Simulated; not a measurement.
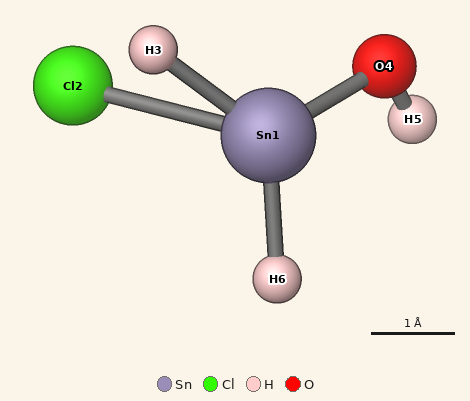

Figure 1. The input geometry (ball-and-stick view, seen at a tilt; atoms are numbered from 1 in the order of the input). Sticks mark near contacts. Bond lengths as drawn: Cl–Sn 2.70 Å, H–O 0.98 Å, H–Sn 1.76 to 1.79 Å and O–Sn 2.02 Å.

## SnH$_{3}$ClO: molecular dynamics (part 1 of 4)

SnH$_{3}$ClO, computed with RKS BLYP/def2-SVP.

It belongs to a series of runs on one base structure; here: dynamics from the highest image of the converged band. Figures and captions count atoms from 1; the log counts them from 0 in places.

Input file:
```yaml
crystal:
  periodic: [false, false, false]
  atoms:
    - { symbol: Sn, position_ang: [0.269529, -0.104863, -0.460139] }
    - { symbol: Cl, position_ang: [1.193711, 0.0269, 2.077558] }
    - { symbol: H, position_ang: [1.855427, 0.144468, 0.32248] }
    - { symbol: O, position_ang: [-0.852777, 1.559026, -0.7149] }
    - { symbol: H, position_ang: [-1.798496, 1.377239, -0.532802] }
    - { symbol: H, position_ang: [-0.859491, -1.45457, -0.372199] }
basis:
  gaussian: { orbitals: def2-SVP }
hamiltonian:
  xc: blyp
md:
  timestep: 0.5
  n_steps: 200
  ensemble: nve
  temperature: 300.0
  initial_velocities: maxwell_boltzmann
  seed: 6923
```

Run as:
```bash
dft run input.yaml --threads 1 --pin off --max-ram 2048MiB --backend cpu --events-out ev --progress --plain --runs-dir out
```

Log:
```
Engine: dft, aarch64-unknown-linux-gnu
Functional definition: BLYP
  parameter beta = 0.0042
  parameter a = 0.04918
  parameter b = 0.132
  parameter c = 0.2533
  parameter d = 0.349
  exchange = b88_x(beta = beta)
  correlation = lyp_c(a = a, b = b, c = c, d = d)
803 factors; their error is unknown
mean field evaluation 1: about -20433.8354 eV, gradient 6.3e1 eV
mean field evaluation 2: about -20310.4923 eV, gradient 1.9e2 eV
mean field evaluation 4: about -20437.8075 eV, gradient 3.1e1 eV
mean field evaluation 8: about -20441.6549 eV, gradient 3.4e-1 eV
mean field evaluation 16: about -20441.6324 eV, gradient 3.3e-5 eV
mean field -20441.63244595 eV, -751.2161365526 hartree, gradient 3.3e-5 eV, S^2 0.000000; 0 other end points of the search recorded, 0 dependent functions left out
the calculation of the forces begins
reference -20441.63275608 eV, -751.2161479497 hartree; 25, 25 occupied and 48, 48 virtual orbitals, 803 factors
md step     0: t =     0.00 fs  T =   300.0 K  F+E_penalty+E_count = -20441.63244595 eV  E_kin = 0.155112 eV  conserved = -20441.47733395 eV  (27 SCF iters)
these checks for a lower state are left out or cut short: starts, cluster_reference, orbital_swaps, neighbouring_geometries, increment
803 factors; their error is unknown
mean field -20441.63208803 eV, -751.2161233992 hartree, gradient 1.5e-5 eV, S^2 0.000000; 0 other end points of the search recorded, 0 dependent functions left out
the calculation of the forces begins
reference -20441.63239814 eV, -751.2161347955 hartree; 25, 25 occupied and 48, 48 virtual orbitals, 803 factors
md step     1: t =     0.50 fs  T =   299.3 K  F+E_penalty+E_count = -20441.63208803 eV  E_kin = 0.154767 eV  conserved = -20441.47732084 eV  (30 SCF iters)
[... from here on the SCF iterations and repeated set-up lines of each step are left out, up to the last step ...]
md step     2: t =     1.00 fs  T =   297.6 K  F+E_penalty+E_count = -20441.63115286 eV  E_kin = 0.153859 eV  conserved = -20441.47729381 eV  (30 SCF iters)
md step     3: t =     1.50 fs  T =   295.5 K  F+E_penalty+E_count = -20441.63004534 eV  E_kin = 0.152782 eV  conserved = -20441.47726285 eV  (30 SCF iters)
md step     4: t =     2.00 fs  T =   294.0 K  F+E_penalty+E_count = -20441.62923578 eV  E_kin = 0.151997 eV  conserved = -20441.47723868 eV  (29 SCF iters)
md step     5: t =     2.50 fs  T =   293.7 K  F+E_penalty+E_count = -20441.62909295 eV  E_kin = 0.151865 eV  conserved = -20441.47722825 eV  (30 SCF iters)
md step     6: t =     3.00 fs  T =   295.1 K  F+E_penalty+E_count = -20441.62978399 eV  E_kin = 0.152554 eV  conserved = -20441.47722980 eV  (28 SCF iters)
md step     7: t =     3.50 fs  T =   298.0 K  F+E_penalty+E_count = -20441.63129801 eV  E_kin = 0.154063 eV  conserved = -20441.47723471 eV  (29 SCF iters)
md step     8: t =     4.00 fs  T =   302.4 K  F+E_penalty+E_count = -20441.63357310 eV  E_kin = 0.156340 eV  conserved = -20441.47723303 eV  (29 SCF iters)
md step     9: t =     4.50 fs  T =   308.4 K  F+E_penalty+E_count = -20441.63665103 eV  E_kin = 0.159432 eV  conserved = -20441.47721866 eV  (29 SCF iters)
md step    10: t =     5.00 fs  T =   316.4 K  F+E_penalty+E_count = -20441.64077561 eV  E_kin = 0.163584 eV  conserved = -20441.47719133 eV  (30 SCF iters)
md step    11: t =     5.50 fs  T =   327.3 K  F+E_penalty+E_count = -20441.64639204 eV  E_kin = 0.169235 eV  conserved = -20441.47715723 eV  (30 SCF iters)
md step    12: t =     6.00 fs  T =   342.2 K  F+E_penalty+E_count = -20441.65405121 eV  E_kin = 0.176925 eV  conserved = -20441.47712589 eV  (29 SCF iters)
md step    13: t =     6.50 fs  T =   362.0 K  F+E_penalty+E_count = -20441.66426618 eV  E_kin = 0.187160 eV  conserved = -20441.47710634 eV  (30 SCF iters)
md step    14: t =     7.00 fs  T =   387.3 K  F+E_penalty+E_count = -20441.67737550 eV  E_kin = 0.200271 eV  conserved = -20441.47710430 eV  (29 SCF iters)
md step    15: t =     7.50 fs  T =   418.4 K  F+E_penalty+E_count = -20441.69345545 eV  E_kin = 0.216333 eV  conserved = -20441.47712224 eV  (30 SCF iters)
md step    16: t =     8.00 fs  T =   454.8 K  F+E_penalty+E_count = -20441.71229327 eV  E_kin = 0.235133 eV  conserved = -20441.47715986 eV  (29 SCF iters)
md step    17: t =     8.50 fs  T =   495.5 K  F+E_penalty+E_count = -20441.73340773 eV  E_kin = 0.256191 eV  conserved = -20441.47721691 eV  (28 SCF iters)
md step    18: t =     9.00 fs  T =   539.2 K  F+E_penalty+E_count = -20441.75607312 eV  E_kin = 0.278775 eV  conserved = -20441.47729781 eV  (29 SCF iters)
md step    19: t =     9.50 fs  T =   583.8 K  F+E_penalty+E_count = -20441.77928366 eV  E_kin = 0.301869 eV  conserved = -20441.47741513 eV  (27 SCF iters)
md step    20: t =    10.00 fs  T =   626.7 K  F+E_penalty+E_count = -20441.80160607 eV  E_kin = 0.324018 eV  conserved = -20441.47758797 eV  (28 SCF iters)
md step    21: t =    10.50 fs  T =   663.6 K  F+E_penalty+E_count = -20441.82094016 eV  E_kin = 0.343106 eV  conserved = -20441.47783368 eV  (28 SCF iters)
md step    22: t =    11.00 fs  T =   688.9 K  F+E_penalty+E_count = -20441.83433094 eV  E_kin = 0.356186 eV  conserved = -20441.47814475 eV  (27 SCF iters)
md step    23: t =    11.50 fs  T =   695.7 K  F+E_penalty+E_count = -20441.83815643 eV  E_kin = 0.359697 eV  conserved = -20441.47845901 eV  (27 SCF iters)
md step    24: t =    12.00 fs  T =   677.9 K  F+E_penalty+E_count = -20441.82911727 eV  E_kin = 0.350480 eV  conserved = -20441.47863737 eV  (27 SCF iters)
md step    25: t =    12.50 fs  T =   634.0 K  F+E_penalty+E_count = -20441.80627916 eV  E_kin = 0.327788 eV  conserved = -20441.47849130 eV  (27 SCF iters)
md step    26: t =    13.00 fs  T =   572.1 K  F+E_penalty+E_count = -20441.77367135 eV  E_kin = 0.295773 eV  conserved = -20441.47789808 eV  (27 SCF iters)
md step    27: t =    13.50 fs  T =   512.1 K  F+E_penalty+E_count = -20441.74172934 eV  E_kin = 0.264756 eV  conserved = -20441.47697344 eV  (26 SCF iters)
md step    28: t =    14.00 fs  T =   481.7 K  F+E_penalty+E_count = -20441.72520281 eV  E_kin = 0.249061 eV  conserved = -20441.47614230 eV  (27 SCF iters)
md step    29: t =    14.50 fs  T =   504.5 K  F+E_penalty+E_count = -20441.73678506 eV  E_kin = 0.260865 eV  conserved = -20441.47592041 eV  (26 SCF iters)
md step    30: t =    15.00 fs  T =   586.4 K  F+E_penalty+E_count = -20441.77972196 eV  E_kin = 0.303215 eV  conserved = -20441.47650677 eV  (27 SCF iters)
md step    31: t =    15.50 fs  T =   710.7 K  F+E_penalty+E_count = -20441.84505495 eV  E_kin = 0.367454 eV  conserved = -20441.47760124 eV  (26 SCF iters)
md step    32: t =    16.00 fs  T =   845.8 K  F+E_penalty+E_count = -20441.91596556 eV  E_kin = 0.437305 eV  conserved = -20441.47866010 eV  (27 SCF iters)
md step    33: t =    16.50 fs  T =   960.1 K  F+E_penalty+E_count = -20441.97571956 eV  E_kin = 0.496429 eV  conserved = -20441.47929021 eV  (27 SCF iters)
md step    34: t =    17.00 fs  T =  1033.3 K  F+E_penalty+E_count = -20442.01366922 eV  E_kin = 0.534260 eV  conserved = -20441.47940896 eV  (27 SCF iters)
md step    35: t =    17.50 fs  T =  1059.3 K  F+E_penalty+E_count = -20442.02683807 eV  E_kin = 0.547691 eV  conserved = -20441.47914703 eV  (27 SCF iters)
md step    36: t =    18.00 fs  T =  1043.6 K  F+E_penalty+E_count = -20442.01825319 eV  E_kin = 0.539564 eV  conserved = -20441.47868966 eV  (28 SCF iters)
md step    37: t =    18.50 fs  T =   998.2 K  F+E_penalty+E_count = -20441.99427279 eV  E_kin = 0.516090 eV  conserved = -20441.47818259 eV  (27 SCF iters)
md step    38: t =    19.00 fs  T =   937.3 K  F+E_penalty+E_count = -20441.96235220 eV  E_kin = 0.484640 eV  conserved = -20441.47771172 eV  (27 SCF iters)
md step    39: t =    19.50 fs  T =   874.8 K  F+E_penalty+E_count = -20441.92964107 eV  E_kin = 0.452323 eV  conserved = -20441.47731777 eV  (28 SCF iters)
md step    40: t =    20.00 fs  T =   822.5 K  F+E_penalty+E_count = -20441.90225562 eV  E_kin = 0.425240 eV  conserved = -20441.47701576 eV  (30 SCF iters)
md step    41: t =    20.50 fs  T =   789.4 K  F+E_penalty+E_count = -20441.88497027 eV  E_kin = 0.408165 eV  conserved = -20441.47680524 eV  (27 SCF iters)
md step    42: t =    21.00 fs  T =   782.3 K  F+E_penalty+E_count = -20441.88115958 eV  E_kin = 0.404480 eV  conserved = -20441.47667924 eV  (28 SCF iters)
md step    43: t =    21.50 fs  T =   805.0 K  F+E_penalty+E_count = -20441.89286847 eV  E_kin = 0.416237 eV  conserved = -20441.47663120 eV  (28 SCF iters)
md step    44: t =    22.00 fs  T =   859.2 K  F+E_penalty+E_count = -20441.92089072 eV  E_kin = 0.444225 eV  conserved = -20441.47666547 eV  (27 SCF iters)
md step    45: t =    22.50 fs  T =   943.6 K  F+E_penalty+E_count = -20441.96470204 eV  E_kin = 0.487896 eV  conserved = -20441.47680625 eV  (27 SCF iters)
md step    46: t =    23.00 fs  T =  1054.1 K  F+E_penalty+E_count = -20442.02212097 eV  E_kin = 0.545022 eV  conserved = -20441.47709858 eV  (28 SCF iters)
md step    47: t =    23.50 fs  T =  1181.9 K  F+E_penalty+E_count = -20442.08868969 eV  E_kin = 0.611094 eV  conserved = -20441.47759570 eV  (26 SCF iters)
md step    48: t =    24.00 fs  T =  1312.6 K  F+E_penalty+E_count = -20442.15698595 eV  E_kin = 0.678661 eV  conserved = -20441.47832490 eV  (26 SCF iters)
md step    49: t =    24.50 fs  T =  1425.7 K  F+E_penalty+E_count = -20442.21639122 eV  E_kin = 0.737161 eV  conserved = -20441.47923019 eV  (26 SCF iters)
md step    50: t =    25.00 fs  T =  1497.1 K  F+E_penalty+E_count = -20442.25417991 eV  E_kin = 0.774081 eV  conserved = -20441.48009927 eV  (27 SCF iters)
md step    51: t =    25.50 fs  T =  1505.5 K  F+E_penalty+E_count = -20442.25894813 eV  E_kin = 0.778423 eV  conserved = -20441.48052541 eV  (26 SCF iters)
md step    52: t =    26.00 fs  T =  1444.2 K  F+E_penalty+E_count = -20442.22674134 eV  E_kin = 0.746722 eV  conserved = -20441.48001930 eV  (26 SCF iters)
md step    53: t =    26.50 fs  T =  1333.5 K  F+E_penalty+E_count = -20442.16788801 eV  E_kin = 0.689493 eV  conserved = -20441.47839544 eV  (26 SCF iters)
md step    54: t =    27.00 fs  T =  1223.3 K  F+E_penalty+E_count = -20442.10877629 eV  E_kin = 0.632512 eV  conserved = -20441.47626410 eV  (27 SCF iters)
md step    55: t =    27.50 fs  T =  1174.2 K  F+E_penalty+E_count = -20442.08205699 eV  E_kin = 0.607104 eV  conserved = -20441.47495296 eV  (27 SCF iters)
md step    56: t =    28.00 fs  T =  1222.1 K  F+E_penalty+E_count = -20442.10730332 eV  E_kin = 0.631856 eV  conserved = -20441.47544692 eV  (26 SCF iters)
md step    57: t =    28.50 fs  T =  1353.4 K  F+E_penalty+E_count = -20442.17713725 eV  E_kin = 0.699762 eV  conserved = -20441.47737489 eV  (27 SCF iters)
md step    58: t =    29.00 fs  T =  1514.4 K  F+E_penalty+E_count = -20442.26243552 eV  E_kin = 0.783021 eV  conserved = -20441.47941460 eV  (27 SCF iters)
md step    59: t =    29.50 fs  T =  1645.3 K  F+E_penalty+E_count = -20442.33122943 eV  E_kin = 0.850692 eV  conserved = -20441.48053704 eV  (27 SCF iters)
md step    60: t =    30.00 fs  T =  1709.1 K  F+E_penalty+E_count = -20442.36425816 eV  E_kin = 0.883682 eV  conserved = -20441.48057607 eV  (26 SCF iters)
md step    61: t =    30.50 fs  T =  1699.2 K  F+E_penalty+E_count = -20442.35846013 eV  E_kin = 0.878546 eV  conserved = -20441.47991408 eV  (26 SCF iters)
md step    62: t =    31.00 fs  T =  1630.5 K  F+E_penalty+E_count = -20442.32203542 eV  E_kin = 0.843035 eV  conserved = -20441.47900007 eV  (26 SCF iters)
md step    63: t =    31.50 fs  T =  1527.4 K  F+E_penalty+E_count = -20442.26787528 eV  E_kin = 0.789748 eV  conserved = -20441.47812727 eV  (27 SCF iters)
md step    64: t =    32.00 fs  T =  1414.8 K  F+E_penalty+E_count = -20442.20894889 eV  E_kin = 0.731526 eV  conserved = -20441.47742321 eV  (26 SCF iters)
md step    65: t =    32.50 fs  T =  1313.5 K  F+E_penalty+E_count = -20442.15607255 eV  E_kin = 0.679156 eV  conserved = -20441.47691606 eV  (27 SCF iters)
md step    66: t =    33.00 fs  T =  1239.0 K  F+E_penalty+E_count = -20442.11722704 eV  E_kin = 0.640633 eV  conserved = -20441.47659400 eV  (26 SCF iters)
md step    67: t =    33.50 fs  T =  1201.3 K  F+E_penalty+E_count = -20442.09757135 eV  E_kin = 0.621134 eV  conserved = -20441.47643739 eV  (26 SCF iters)
md step    68: t =    34.00 fs  T =  1205.3 K  F+E_penalty+E_count = -20442.09963807 eV  E_kin = 0.623203 eV  conserved = -20441.47643460 eV  (27 SCF iters)
md step    69: t =    34.50 fs  T =  1251.1 K  F+E_penalty+E_count = -20442.12346401 eV  E_kin = 0.646877 eV  conserved = -20441.47658689 eV  (26 SCF iters)
md step    70: t =    35.00 fs  T =  1333.9 K  F+E_penalty+E_count = -20442.16657243 eV  E_kin = 0.689664 eV  conserved = -20441.47690805 eV  (26 SCF iters)
md step    71: t =    35.50 fs  T =  1443.6 K  F+E_penalty+E_count = -20442.22381071 eV  E_kin = 0.746391 eV  conserved = -20441.47741937 eV  (26 SCF iters)
md step    72: t =    36.00 fs  T =  1564.7 K  F+E_penalty+E_count = -20442.28713458 eV  E_kin = 0.809002 eV  conserved = -20441.47813269 eV  (26 SCF iters)
md step    73: t =    36.50 fs  T =  1676.0 K  F+E_penalty+E_count = -20442.34560044 eV  E_kin = 0.866583 eV  conserved = -20441.47901728 eV  (26 SCF iters)
md step    74: t =    37.00 fs  T =  1752.6 K  F+E_penalty+E_count = -20442.38609874 eV  E_kin = 0.906160 eV  conserved = -20441.47993835 eV  (26 SCF iters)
md step    75: t =    37.50 fs  T =  1769.9 K  F+E_penalty+E_count = -20442.39570392 eV  E_kin = 0.915113 eV  conserved = -20441.48059097 eV  (27 SCF iters)
md step    76: t =    38.00 fs  T =  1713.5 K  F+E_penalty+E_count = -20442.36647137 eV  E_kin = 0.885957 eV  conserved = -20441.48051387 eV  (27 SCF iters)
md step    77: t =    38.50 fs  T =  1591.4 K  F+E_penalty+E_count = -20442.30216997 eV  E_kin = 0.822842 eV  conserved = -20441.47932777 eV  (27 SCF iters)
md step    78: t =    39.00 fs  T =  1442.6 K  F+E_penalty+E_count = -20442.22313388 eV  E_kin = 0.745902 eV  conserved = -20441.47723141 eV  (26 SCF iters)
md step    79: t =    39.50 fs  T =  1328.6 K  F+E_penalty+E_count = -20442.16225219 eV  E_kin = 0.686949 eV  conserved = -20441.47530334 eV  (26 SCF iters)
md step    80: t =    40.00 fs  T =  1303.2 K  F+E_penalty+E_count = -20442.14868684 eV  E_kin = 0.673806 eV  conserved = -20441.47488042 eV  (27 SCF iters)
md step    81: t =    40.50 fs  T =  1378.0 K  F+E_penalty+E_count = -20442.18875766 eV  E_kin = 0.712471 eV  conserved = -20441.47628637 eV  (26 SCF iters)
md step    82: t =    41.00 fs  T =  1514.2 K  F+E_penalty+E_count = -20442.26139681 eV  E_kin = 0.782918 eV  conserved = -20441.47847856 eV  (27 SCF iters)
md step    83: t =    41.50 fs  T =  1649.3 K  F+E_penalty+E_count = -20442.33288496 eV  E_kin = 0.852767 eV  conserved = -20441.48011785 eV  (27 SCF iters)
md step    84: t =    42.00 fs  T =  1732.6 K  F+E_penalty+E_count = -20442.37646513 eV  E_kin = 0.895847 eV  conserved = -20441.48061828 eV  (27 SCF iters)
md step    85: t =    42.50 fs  T =  1744.0 K  F+E_penalty+E_count = -20442.38189009 eV  E_kin = 0.901705 eV  conserved = -20441.48018504 eV  (26 SCF iters)
md step    86: t =    43.00 fs  T =  1690.5 K  F+E_penalty+E_count = -20442.35338700 eV  E_kin = 0.874080 eV  conserved = -20441.47930665 eV  (26 SCF iters)
md step    87: t =    43.50 fs  T =  1594.5 K  F+E_penalty+E_count = -20442.30279585 eV  E_kin = 0.824417 eV  conserved = -20441.47837914 eV  (26 SCF iters)
md step    88: t =    44.00 fs  T =  1481.4 K  F+E_penalty+E_count = -20442.24354031 eV  E_kin = 0.765934 eV  conserved = -20441.47760618 eV  (26 SCF iters)
md step    89: t =    44.50 fs  T =  1373.6 K  F+E_penalty+E_count = -20442.18725987 eV  E_kin = 0.710215 eV  conserved = -20441.47704511 eV  (26 SCF iters)
md step    90: t =    45.00 fs  T =  1288.0 K  F+E_penalty+E_count = -20442.14264780 eV  E_kin = 0.665968 eV  conserved = -20441.47667993 eV  (26 SCF iters)
md step    91: t =    45.50 fs  T =  1235.9 K  F+E_penalty+E_count = -20442.11547997 eV  E_kin = 0.639004 eV  conserved = -20441.47647548 eV  (27 SCF iters)
md step    92: t =    46.00 fs  T =  1223.5 K  F+E_penalty+E_count = -20442.10902362 eV  E_kin = 0.632617 eV  conserved = -20441.47640668 eV  (26 SCF iters)
md step    93: t =    46.50 fs  T =  1253.1 K  F+E_penalty+E_count = -20442.12435446 eV  E_kin = 0.647883 eV  conserved = -20441.47647126 eV  (26 SCF iters)
md step    94: t =    47.00 fs  T =  1322.3 K  F+E_penalty+E_count = -20442.16037362 eV  E_kin = 0.683683 eV  conserved = -20441.47669095 eV  (26 SCF iters)
md step    95: t =    47.50 fs  T =  1424.3 K  F+E_penalty+E_count = -20442.21350884 eV  E_kin = 0.736406 eV  conserved = -20441.47710246 eV  (26 SCF iters)
md step    96: t =    48.00 fs  T =  1546.3 K  F+E_penalty+E_count = -20442.27724234 eV  E_kin = 0.799504 eV  conserved = -20441.47773834 eV  (26 SCF iters)
md step    97: t =    48.50 fs  T =  1669.4 K  F+E_penalty+E_count = -20442.34176590 eV  E_kin = 0.863170 eV  conserved = -20441.47859600 eV  (26 SCF iters)
md step    98: t =    49.00 fs  T =  1769.1 K  F+E_penalty+E_count = -20442.39426515 eV  E_kin = 0.914680 eV  conserved = -20441.47958470 eV  (26 SCF iters)
md step    99: t =    49.50 fs  T =  1818.4 K  F+E_penalty+E_count = -20442.42061854 eV  E_kin = 0.940162 eV  conserved = -20441.48045685 eV  (25 SCF iters)
md step   100: t =    50.00 fs  T =  1796.1 K  F+E_penalty+E_count = -20442.40943425 eV  E_kin = 0.928656 eV  conserved = -20441.48077797 eV  (27 SCF iters)
md step   101: t =    50.50 fs  T =  1699.2 K  F+E_penalty+E_count = -20442.35861202 eV  E_kin = 0.878549 eV  conserved = -20441.48006252 eV  (27 SCF iters)
md step   102: t =    51.00 fs  T =  1554.7 K  F+E_penalty+E_count = -20442.28203507 eV  E_kin = 0.803835 eV  conserved = -20441.47819961 eV  (27 SCF iters)
md step   103: t =    51.50 fs  T =  1419.9 K  F+E_penalty+E_count = -20442.21007507 eV  E_kin = 0.734128 eV  conserved = -20441.47594696 eV  (27 SCF iters)
md step   104: t =    52.00 fs  T =  1359.2 K  F+E_penalty+E_count = -20442.17750428 eV  E_kin = 0.702767 eV  conserved = -20441.47473765 eV  (27 SCF iters)
md step   105: t =    52.50 fs  T =  1406.2 K  F+E_penalty+E_count = -20442.20255855 eV  E_kin = 0.727080 eV  conserved = -20441.47547850 eV  (28 SCF iters)
md step   106: t =    53.00 fs  T =  1540.5 K  F+E_penalty+E_count = -20442.27409004 eV  E_kin = 0.796493 eV  conserved = -20441.47759723 eV  (27 SCF iters)
md step   107: t =    53.50 fs  T =  1701.9 K  F+E_penalty+E_count = -20442.35962775 eV  E_kin = 0.879970 eV  conserved = -20441.47965798 eV  (26 SCF iters)
md step   108: t =    54.00 fs  T =  1828.6 K  F+E_penalty+E_count = -20442.42611790 eV  E_kin = 0.945445 eV  conserved = -20441.48067286 eV  (26 SCF iters)
```

Cost: the BLYP/def2-SVP dynamics run behind this (6 atoms in its input) needed 6.1 min of wall time on one thread of Arm Neoverse V1, with a peak memory of 0.12 GiB. The host was shared, and the program was a development build.
